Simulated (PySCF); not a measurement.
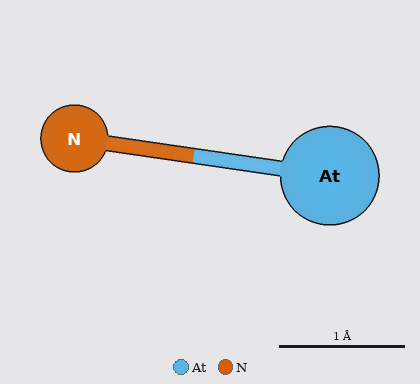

A diatomic species, drawn at its PBE0/cc-pVTZ(-PP) (UKS) bond length. Charge 0, triplet. Singly occupied orbitals: π↑↑. Program: PySCF 2.14.0; At cc-pVTZ-PP with ECP60, N cc-pVTZ; scalar-relativistic core potentials.

Give the equilibrium distance, the harmonic wavenumber and the dissociation energy to ground-configuration atoms with PBE0/cc-pVTZ(-PP) (UKS).

The species is NAt.

```json
{"level": "PBE0/cc-pVTZ(-PP) (UKS)", "r_e (Å)": "2.073", "ω_e (cm⁻¹)": "586", "D_e (eV)": "1.81"}
```
